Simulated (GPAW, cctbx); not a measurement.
## Bonding in SiO2 as X-rays see it

Question: by how much does bonding change the X-ray structure factors of SiO2, how firmly does DFT give the change, and what does a routine refinement make of it?

The structure was built from the rutile structure type, with a starting volume within about 10 % of a database entry's, and then relaxed; it need not be the stable form. All numbers below are calculated.

### 1. Find the equilibrium geometry

The density hangs on the geometry, so cell and atoms are relaxed first, with the symmetry held. The cutoff is set higher than for the density because stress converges slowly with plane waves.

Settings: GPAW 26.7.0, PBE, 900 eV, 5×4×4 k-points (along the axes of the calculation cell), Fermi–Dirac width 0.05 eV, BFGS to 0.03 eV/Å.

```text
cell
1.0
     0.000000000    0.000000000    2.834593717
     4.294838965    0.000000000    0.000000000
     0.000000000    4.294838965    0.000000000
Si O
2 4
Direct
0.000000000 0.000000000 0.000000000
0.500000000 0.500000000 0.500000000
0.000000000 0.304000000 0.304000000
0.000000000 0.696000000 0.696000000
0.500000000 0.196000000 0.804000000
0.500000000 0.804000000 0.196000000
```

```console
$ OMP_NUM_THREADS=1 mpirun -n 4 gpaw python run.py > gpaw.log
```

```text
BFGS:    0      -46.551599        1.582179
BFGS:    1      -46.615991        1.473577
BFGS:    2      -46.783942        0.789831
BFGS:    3      -46.812042        0.540008
...
BFGS:    7      -46.854138        0.095864
BFGS:    8      -46.855625        0.056500
BFGS:    9      -46.856235        0.027561
cell  2.7032 4.2493 4.2493  90.00 90.00 90.00
volume 48.811 A^3, largest force 0.000 eV/A, largest stress 0.54 GPa
```

After 9 steps the volume has changed by -6.6 % and the energy by -0.305 eV; the largest stress left is 0.54 GPa. It took 46 s on 4 cores of Intel(R) Xeon(R) Platinum 8488C (Sapphire Rapids) (shared host), peak memory 0.9 GiB.

Relaxed structure: P4_2/mnm (no. 136), a = 4.2493 Å, b = 4.2493 Å, c = 2.7032 Å, α = 90.00°, β = 90.00°, γ = 90.00°.

```
atom  mult.       x       y  z
 Si1      2       0       0  0
  O1      4  0.3068  0.3068  0
```

### 2. The all-electron density

X-rays see the whole electron density, so the PAW density is rebuilt with its core regions. Subtracting spherical free atoms from the same code cancels the cores and leaves the deformation density Δρ, the part due to bonding.

Settings: PBE, 550 eV, 7×5×5 k-points (along the axes of the calculation cell), Fermi–Dirac width 0.05 eV; primitive cell of 6 atoms.

```console
$ OMP_NUM_THREADS=1 mpirun -n 4 gpaw python run.py > gpaw.log
```

```text
|iter:   1|       0s |  -50.004977 | +0.06 |       |
|iter:   2|       0s |  -49.002208 | -1.92 | -0.75 |
|iter:   3|       1s |  -45.983300 | -0.97 | -0.80 |
...
|iter:   6|       2s |  -46.073622 | -5.42 | -2.99 |
|iter:   7|       3s |  -46.073637c| -6.65 | -3.45 |
|iter:   8|       3s |  -46.073637c| -8.03c| -4.23c|
```

```text
grid (30, 48, 48)  electrons 60.000  moved by bonding 1.690 e
deformation density beyond 0.5 A of the nuclei: max 0.328, min -0.160 e/A^3
atom        x       y       z   Voronoi charge  moment
Si1    0.0000  0.0000  0.0000      0.424       0.00
Si2    0.5000  0.5000  0.5000      0.425       0.00
O 3    0.0000  0.3068  0.3068     -0.212       0.00
O 4    0.0000  0.6932  0.6932     -0.212       0.00
O 5    0.5000  0.1932  0.8068     -0.212       0.00
O 6    0.5000  0.8068  0.1932     -0.212       0.00
mean inner potential of superposed free atoms 19.507 V
total magnetic moment 0.000 muB
```

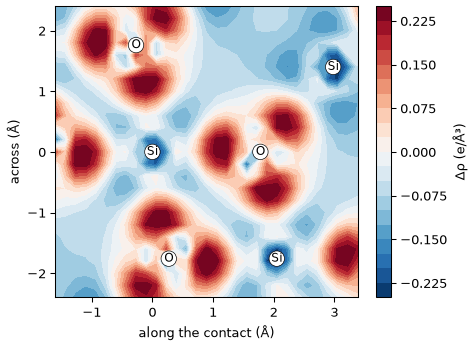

Deformation density in a plane through the shortest contact of the Si atom at the origin; red gains electrons, blue loses them.

O gains most (-0.21 e) and Si loses most (+0.42 e), as electronegativity suggests. Such charges fall far short of formal ones, since overlapping free atoms already put density on their neighbours. Along the shortest contact from the Si atom at the map's origin, Si–O at 1.78 Å, Δρ is +0.18 e/Å³ at the midpoint and highest, +0.33, 1.18 Å from Si (points within 0.5 Å of a nucleus left out): the build-up leans to one atom, as in a polar bond or on the flank of an anion. At the midpoints of other shortest contacts it is -0.07 (O–O, 2.32 Å) and -0.07 (Si–Si, 2.70 Å) e/Å³. Point values carry grid noise of about 0.01 e/Å³. The run needed 8 iterations, 8.5 s.

### 3. Structure factors

The Fourier components of Δρ, added to those of the free atoms, give the static X-ray structure factors; the Mott–Bethe relation turns them into the Fourier components V of the potential that fast electrons feel.

```text
static structure factors of the conventional cell: F in electrons, V (Mott-Bethe) in volts
   h  k  l      d  |F| table  |F| free   |F| DFT   change   |V| free  |V| DFT  change %
   1  1  0  3.0047    23.773    23.808    23.760   -0.048     6.863    6.904      0.6
   1  0  1  2.2808    11.261    11.332    10.818   -0.514     2.683    2.934      9.4
   2  0  0  2.1247     2.911     3.015     2.270   -0.745     0.335    0.651     94.1
   1  1  1  2.0096    16.952    16.860    17.814    0.954     4.261    3.900     -8.5
   2  1  0  1.9003    11.306    11.252    11.888    0.636     2.840    2.624     -7.6
   2  1  1  1.5546    20.013    19.982    20.121    0.139     3.737    3.706     -0.8
   2  2  0  1.5024    24.166    24.130    24.217    0.088     4.697    4.679     -0.4
   0  0  2  1.3516    28.127    28.106    28.176    0.070     5.471    5.459     -0.2
   3  1  0  1.3437    10.956    10.914    10.775   -0.139     1.235    1.258      1.9
   2  2  1  1.3132     5.447     5.456     5.555    0.099     1.336    1.320     -1.2
   3  0  1  1.2546    25.029    25.017    24.991   -0.026     4.591    4.595      0.1
   1  1  2  1.2326    15.740    15.704    15.597   -0.107     2.311    2.326      0.7
   3  1  1  1.2033     5.177     5.195     5.172   -0.023     1.250    1.253      0.3
   3  2  0  1.1785     3.531     3.545     3.362   -0.183     0.849    0.872      2.8
```

The largest X-ray change is +0.95 e on 111, 5.7 % of |F|. For electrons V goes as (Z − F)/g², so a change of F counts against Z − F, which is small at low angle and wherever the atoms' terms cancel: |V| of 200 moves by +94.1 % (0.34 to 0.65 V) against -24.7 % in |F|. The tabulated Hartree–Fock atoms differ from the free DFT atoms by up to 0.10 e, so the choice of reference atom matters too.

### 4. Convergence

Cutoff and k-mesh: one is changed at a time, to find what the result needs.

```csv
run,ΔF 111 (e),ΔF 200 (e),ΔF 210 (e),q(O) (e),moved (e),time
550 eV 7×5×5,+0.954,-0.745,+0.636,-0.212,1.690,8.5 s
250 eV 7×5×5,+0.369,-0.239,+0.219,-0.167,2.539,5.1 s
350 eV 7×5×5,+0.816,-0.623,+0.539,-0.199,1.786,5.8 s
750 eV 7×5×5,+0.959,-0.749,+0.640,-0.213,1.691,10 s
550 eV 3×2×2,+0.964,-0.746,+0.637,-0.214,1.701,5.6 s
550 eV 5×3×3,+0.954,-0.745,+0.636,-0.212,1.691,6.1 s
150 eV 7×5×5 (unsound),-1.090,+1.036,-0.793,-0.128,4.339,4.4 s
```

Within 0.02 e of the base on all three: 550 eV 3×2×2, 550 eV 5×3×3 and 750 eV 7×5×5. The largest error, 0.585 e, comes with 250 eV 7×5×5. The moved charge is off by up to 50 % among these runs. The run marked unsound (cutoff far too low) misses ΔF(111) by 2.044 e. Times are from shared hosts.

### 5. Refining ordinary atoms against data with bonding

Routine crystallography fits spherical atoms. To see the bias, intensities are simulated from tabulated atoms plus the DFT change ΔF, so that bonding alone can misfit (2998 reflections of the full sphere, merged to the counts below, to 0.4 Å, 1.5 % proportional noise plus counting noise, assumed isotropic U as listed, Δρ smeared by the mean U) and refined with cctbx over different ranges.

| range | data | R1 | GooF | U Si1 (true 0.0093) | U O1 (true 0.0107) | largest shift (Å) | Δρ max, min (e/Å³) |
| --- | --- | --- | --- | --- | --- | --- | --- |
| all data | 246 | 0.0114 | 3.21 | 0.0093 | 0.0107 | 0.0004 | 0.47, -0.18 |
| low resolution, d > 0.84 | 30 | 0.0180 | 8.74 | 0.0087 | 0.0100 | 0.0018 | 0.28, -0.16 |
| high order, d < 0.75 | 202 | 0.0083 | 1.27 | 0.0093 | 0.0106 | 0.0001 | 0.20, -0.13 |
| occupancies free, d > 0.7 | 52 | 0.0111 | 5.15 | 0.0090 | 0.0119 | 0.0001 | 0.18, -0.16 |

With all data GooF is 3.21, so the misfit of spherical atoms stands above the noise; the top residual peak lies 0.00 Å from O and 1.78 Å from Si, on the atom. No U is off by more than 3 s.u. at low resolution. With Si1 held at 1 and the scale free, the other occupancies refine to O1 1.041(0.008), on sites that are all full: they absorb part of the misfit, and only ratios to the fixed site mean anything.

### 6. Answer

Bonding moves 1.69 e in the primitive cell of SiO2 and changes the structure factors of the conventional cell in the table above by at most 0.95 e (111, 5.7 %), and among reflections above 2 % of the strongest by up to 24.7 % (200). The shortest bond, Si–O, has Δρ = +0.18 e/Å³ at its midpoint, on a slope that rises towards one atom. Within 0.02 e of the base on all three: 550 eV 3×2×2, 550 eV 5×3×3 and 750 eV 7×5×5. The largest error, 0.585 e, comes with 250 eV 7×5×5. The moved charge is off by up to 50 % among these runs. With all data GooF is 3.21, so the misfit of spherical atoms stands above the noise. Limits: static density, frozen cores, no spin–orbit coupling.

[Outputs are excerpts: Python notices, other lines and further rows are left out; steps that failed or that the build refused (PBEsol, TPSS) are not shown.]

[Logs are printed without paths, hosts, clocks, repeated set-up lines and the standing remarks that a program may print on its own settings, such as how far it seeks lower states.]
